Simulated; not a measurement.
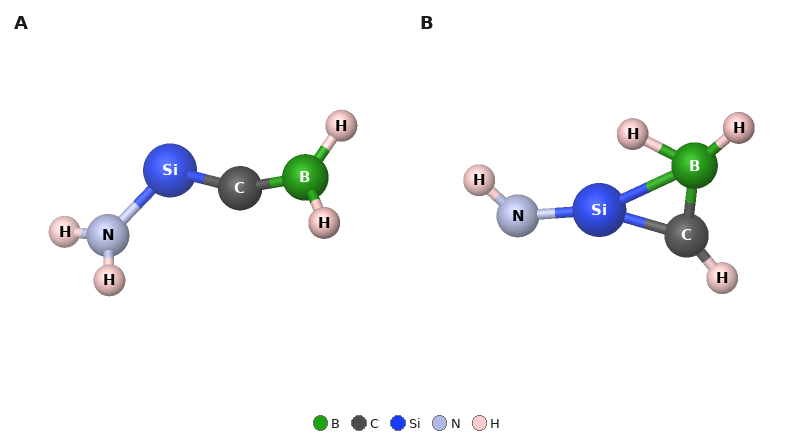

2 stationary structures of one formula. Geometries: PBE0-D4/def2-TZVP. Electronic energies: RHF-CCSD(T) (frozen core)/def2-TZVPP, without zero-point energy. No frequency run is at hand to confirm each as a minimum. Each is one conformer, not always the lowest.

### Which is lowest in energy, and by how much?

B is lowest (Cs); A lies 16.2 kcal/mol above it (Cs).

Give E(B) − E(A) in kcal/mol at these levels too: PBE0-D4/def2-TZVPP; RHF-CCSD(T) (frozen core)/def2-TZVPP; r2SCAN-D4/def2-TZVPP; PBE0-D4/def2-TZVP; B3LYP-D4/def2-TZVPP; ωB97M-V/def2-TZVPP; PBE-D4/def2-TZVPP.

```tsv
level	E(B) − E(A) (kcal/mol)
PBE0-D4/def2-TZVPP	−17.1
RHF-CCSD(T) (frozen core)/def2-TZVPP	−16.2
r2SCAN-D4/def2-TZVPP	−16.2
PBE0-D4/def2-TZVP	−17.2
B3LYP-D4/def2-TZVPP	−10.2
ωB97M-V/def2-TZVPP	−15.7
PBE-D4/def2-TZVPP	−14.6
```

Cost: 14 timed runs behind this (inputs of 8 atoms) took 1.2 to 38 s of wall time each (median 2.7 s), on 2 threads of Intel Xeon 6975P-C. The hosts were shared, so the times are rough. The program was a development build.
